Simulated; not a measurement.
# Geometry relaxation, with input and output: AsBr₃

The run: geometry relaxation of AsBr₃. Method and program: RKS B2PLYP/def2-TZVPP.

Figures and captions count atoms from 1; the log counts them from 0 in places.

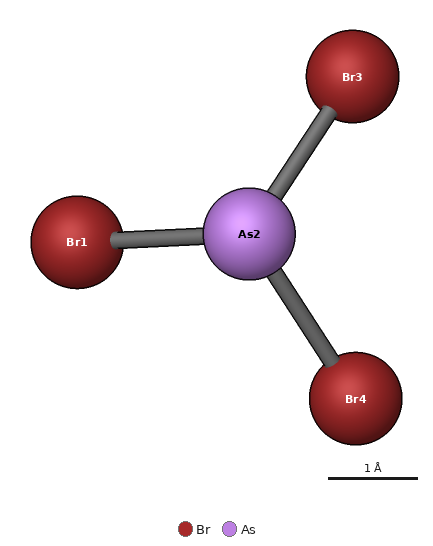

Figure 1. The input geometry (ball-and-stick view, seen on its broad side; atoms are numbered from 1 in the order of the input). Bond lengths as drawn: As–Br 2.37 Å.

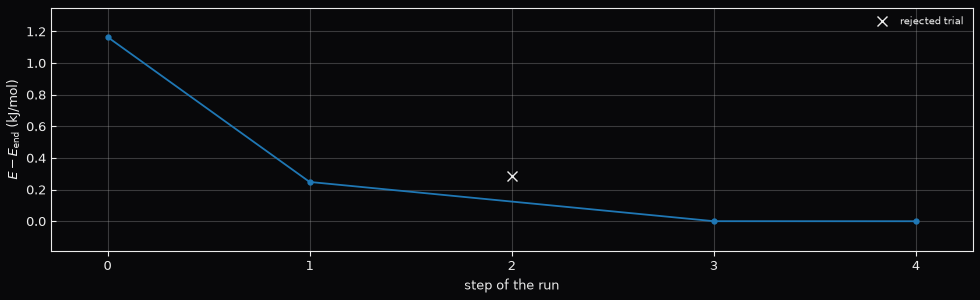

Figure 2. Progress of the relaxation, step by step (the first geometry is step 0 here and step 1 in the log).

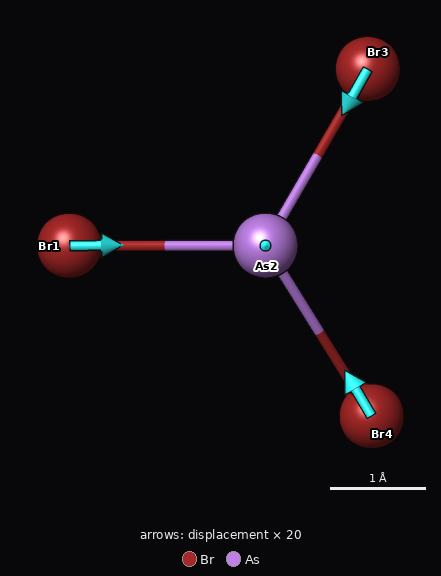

Figure 3. The starting structure with the displacements as teal arrows, magnified 20 times (ball-and-stick view, seen on its broad side). The two geometries are laid on each other by the best rigid fit. The energy falls by 1.17 kJ/mol in 4 geometry steps. Largest force component: 0.31 eV/Å at the start, under 0.0001 eV/Å at the end. The line search rejected the trial step at point 2 (counted from 0) and went back. The largest moves after the best rigid fit, 0.029 Å, are those of Br1, Br3 and Br4. By element the largest moves are Br 0.029 Å, As 0.004 Å. Among the contacts that change: As2–Br3 2.370 → 2.347 Å. (Atoms are counted from 1 in the order of the input.)

The input and output of the run follow.

**Input file**
```yaml
crystal:
  periodic: [false, false, false]
  atoms:
    - { symbol: Br, position_ang: [-1.11886321, -1.78898877, -0.26234869] }
    - { symbol: As, position_ang: [-0.00214318, -0.00151011, 0.82111396] }
    - { symbol: Br, position_ang: [-0.98929733, 1.86466544, -0.25560536] }
    - { symbol: Br, position_ang: [2.11004371, -0.07432655, -0.25118992] }
basis:
  gaussian: { orbitals: def2-TZVPP }
hamiltonian:
  xc: { name: B2PLYP }
relax:
  f_tol: 0.002
  max_steps: 150
```

Launch command:
```bash
dft run input.yaml --threads 4 --pin off --max-ram 10240MiB --backend cpu --events-out ev --progress --plain --runs-dir out
```

**What the program printed**
```
The last accepted step is kept in [file] (removed where the run ends without a failure and the disk answers)
Engine: dft, x86_64-unknown-linux-gnu
Functional definition: B2PLYP
  parameter a = 0.53
  parameter c = 0.27
  exchange = (1 - a)*b88_x + a*exact_x
  correlation = (1 - c)*lyp_c + c*(mp2_os + mp2_ss)
1363 factors; integrals over basis functions are off by at most 2.0e-4 eV
mean field evaluation 1: about -270930.3139 eV, gradient 2.4e1 eV
mean field evaluation 2: about -270930.4319 eV, gradient 2.4e1 eV
mean field evaluation 4: about -270932.1056 eV, gradient 1.8e0 eV
mean field evaluation 8: about -270932.1224 eV, gradient 1.5e-1 eV
mean field evaluation 16: about -270932.1225 eV, gradient 5.8e-5 eV
mean field -270932.12251650 eV, -9956.5718580929 hartree, gradient 4.7e-6 eV, S^2 0.000000; 0 other end points of the search recorded, 0 dependent functions left out
36 core orbitals not correlated: weight in the atoms' cores, before any rotation towards them, 1.000 or more for the frozen orbitals, at most 0.000 for the correlated occupied ones
reference -270932.12267674 eV, -9956.5718639815 hartree; 33, 33 occupied and 123, 123 virtual orbitals, 1363 factors
second order -35.21529666 eV of doubles, -0.00000000 eV of singles
the calculation of the forces begins
relax step   1: F+E_penalty+E_count = -270941.63064660 eV  Δ(F+E_penalty+E_count) = +0.000e0 eV  max|allowed force component| = 3.126e-1 eV/Å  Δτ_max = 0.0000 Å  (43 SCF iters, accepted)
these checks for a lower state are left out or cut short: starts, cluster_reference, orbital_swaps, neighbouring_geometries, increment
1363 factors; integrals over basis functions are off by at most 1.9e-4 eV
mean field -270932.13541836 eV, -9956.5723322274 hartree, gradient 2.0e-6 eV, S^2 0.000000; 0 other end points of the search recorded, 0 dependent functions left out
36 core orbitals not correlated: weight in the atoms' cores, before any rotation towards them, 1.000 or more for the frozen orbitals, at most 0.000 for the correlated occupied ones
reference -270932.13557730 eV, -9956.5723380683 hartree; 33, 33 occupied and 123, 123 virtual orbitals, 1363 factors
second order -35.20270253 eV of doubles, -0.00000000 eV of singles
the calculation of the forces begins
mean field evaluation 32: about -270932.1354 eV, gradient 2.0e-6 eV
relax step   2: F+E_penalty+E_count = -270941.64014804 eV  Δ(F+E_penalty+E_count) = -9.501e-3 eV  max|allowed force component| = 1.088e-1 eV/Å  Δτ_max = 0.0455 Å  (52 SCF iters, accepted)
these checks for a lower state are left out or cut short: starts, cluster_reference, orbital_swaps, neighbouring_geometries, increment
1363 factors; integrals over basis functions are off by at most 1.9e-4 eV
mean field -270932.13435505 eV, -9956.5722931514 hartree, gradient 2.0e-6 eV, S^2 0.000000; 0 other end points of the search recorded, 0 dependent functions left out
36 core orbitals not correlated: weight in the atoms' cores, before any rotation towards them, 1.000 or more for the frozen orbitals, at most 0.000 for the correlated occupied ones
reference -270932.13451469 eV, -9956.5722990183 hartree; 33, 33 occupied and 123, 123 virtual orbitals, 1363 factors
second order -35.20516142 eV of doubles, -0.00000000 eV of singles
the calculation of the forces begins
relax step   3: F+E_penalty+E_count = -270941.63974863 eV  Δ(F+E_penalty+E_count) = +3.994e-4 eV  max|allowed force component| = 2.566e-1 eV/Å  Δτ_max = 0.0332 Å  (52 SCF iters, rejected (line search))
these checks for a lower state are left out or cut short: starts, cluster_reference, orbital_swaps, neighbouring_geometries, increment
1363 factors; integrals over basis functions are off by at most 1.9e-4 eV
mean field -270932.13734224 eV, -9956.5724029288 hartree, gradient 2.0e-6 eV, S^2 0.000000; 0 other end points of the search recorded, 0 dependent functions left out
36 core orbitals not correlated: weight in the atoms' cores, before any rotation towards them, 1.000 or more for the frozen orbitals, at most 0.000 for the correlated occupied ones
reference -270932.13750164 eV, -9956.5724087867 hartree; 33, 33 occupied and 123, 123 virtual orbitals, 1363 factors
second order -35.20510632 eV of doubles, -0.00000000 eV of singles
the calculation of the forces begins
relax step   4: F+E_penalty+E_count = -270941.64272095 eV  Δ(F+E_penalty+E_count) = -2.573e-3 eV  max|allowed force component| = 2.804e-3 eV/Å  Δτ_max = 0.0162 Å  (53 SCF iters, accepted)
these checks for a lower state are left out or cut short: starts, cluster_reference, orbital_swaps, neighbouring_geometries, increment
1363 factors; integrals over basis functions are off by at most 1.9e-4 eV
mean field -270932.13732107 eV, -9956.5724021507 hartree, gradient 2.0e-6 eV, S^2 0.000000; 0 other end points of the search recorded, 0 dependent functions left out
36 core orbitals not correlated: weight in the atoms' cores, before any rotation towards them, 1.000 or more for the frozen orbitals, at most 0.000 for the correlated occupied ones
reference -270932.13748048 eV, -9956.5724080091 hartree; 33, 33 occupied and 123, 123 virtual orbitals, 1363 factors
second order -35.20519522 eV of doubles, -0.00000000 eV of singles
the calculation of the forces begins
mean field evaluation 64: about -270931.9517 eV, gradient 9.7e-1 eV
relax step   5: F+E_penalty+E_count = -270941.64272377 eV  Δ(F+E_penalty+E_count) = -2.827e-6 eV  max|allowed force component| = 6.200e-5 eV/Å  Δτ_max = 0.0005 Å  (53 SCF iters, accepted)
1363 factors; integrals over basis functions are off by at most 1.9e-4 eV
mean field -270932.13732107 eV, -9956.5724021506 hartree, gradient 2.0e-6 eV, S^2 0.000000; 1 other end points of the search recorded, 0 dependent functions left out
36 core orbitals not correlated: weight in the atoms' cores, before any rotation towards them, 1.000 or more for the frozen orbitals, at most 0.000 for the correlated occupied ones
reference -270932.13748048 eV, -9956.5724080091 hartree; 33, 33 occupied and 123, 123 virtual orbitals, 1363 factors
second order -35.20519522 eV of doubles, -0.00000000 eV of singles
the calculation of the forces begins
Total energy: -270941.64288319 eV, -9956.9217251157 hartree
Atom 0 at    -1.103509    -1.764446    -0.263695 Å, force    -0.000039    -0.000062    -0.000022 eV/Å
Atom 1 at    -0.002110    -0.001458     0.825318 Å, force     0.000013     0.000017     0.000043 eV/Å
Atom 2 at    -0.975779     1.839098    -0.257006 Å, force    -0.000028     0.000048    -0.000011 eV/Å
Atom 3 at     2.081138    -0.073354    -0.252647 Å, force     0.000054    -0.000004    -0.000010 eV/Å
Dipole moment:    -0.000619    -0.000422     0.248769 e Å
```

**Trajectory as extended XYZ (Å, eV, eV/Å), 5 frames, from step=1 to step=5**
```
4
Properties=species:S:1:pos:R:3:forces:R:3 step=1 energy=-270941.63065
Br   -1.1189   -1.7890   -0.2623    0.1555   0.2488   0.1047
As   -0.0021   -0.0015    0.8211    0.0014   0.0013  -0.3126
Br   -0.9893    1.8647   -0.2556    0.1376  -0.2602   0.1042
Br    2.1100   -0.0743   -0.2512   -0.2945   0.0101   0.1037
4
Properties=species:S:1:pos:R:3:forces:R:3 step=2 energy=-270941.64015
Br   -1.0949   -1.7507   -0.2680   -0.0578  -0.0924  -0.0023
As   -0.0021   -0.0015    0.8382    0.0000   0.0000   0.0059
Br   -0.9682    1.8248   -0.2613   -0.0510   0.0961  -0.0019
Br    2.0650   -0.0728   -0.2570    0.1088  -0.0038  -0.0017
4
Properties=species:S:1:pos:R:3:forces:R:3 step=3 energy=-270941.63975 accepted=F
Br   -1.1069   -1.7698   -0.2569   -0.0283  -0.0455  -0.0857
As   -0.0021   -0.0014    0.8050   -0.0006  -0.0004   0.2566
Br   -0.9788    1.8447   -0.2502   -0.0249   0.0476  -0.0855
Br    2.0874   -0.0736   -0.2459    0.0539  -0.0017  -0.0854
4
Properties=species:S:1:pos:R:3:forces:R:3 step=4 energy=-270941.64272
Br   -1.1032   -1.7640   -0.2639   -0.0015  -0.0024   0.0005
As   -0.0021   -0.0015    0.8258    0.0000   0.0001  -0.0017
Br   -0.9755    1.8386   -0.2572   -0.0013   0.0025   0.0006
Br    2.0806   -0.0733   -0.2528    0.0028  -0.0001   0.0006
4
Properties=species:S:1:pos:R:3:forces:R:3 step=5 energy=-270941.64272
Br   -1.1035   -1.7644   -0.2637    0.0000  -0.0001   0.0000
As   -0.0021   -0.0015    0.8253    0.0000   0.0000   0.0000
Br   -0.9758    1.8391   -0.2570    0.0000   0.0000   0.0000
Br    2.0811   -0.0734   -0.2526    0.0001   0.0000   0.0000
```

**Key numbers**

| quantity | value |
| --- | --- |
| outcome | converged |
| total energy | −270941.6429 eV |
| mean-field energy | −270932.1375 eV |
| SCF solution under orbital rotations | stable |
| largest force (length of the vector) at the end | under 0.001 eV/Å |
| hardware | 4 threads of Intel Xeon @ 2.70GHz, 189 GiB of memory available, shared host |
| wall time | 2 min (CPU time 7.1 min) |
| peak memory | 0.77 GiB |
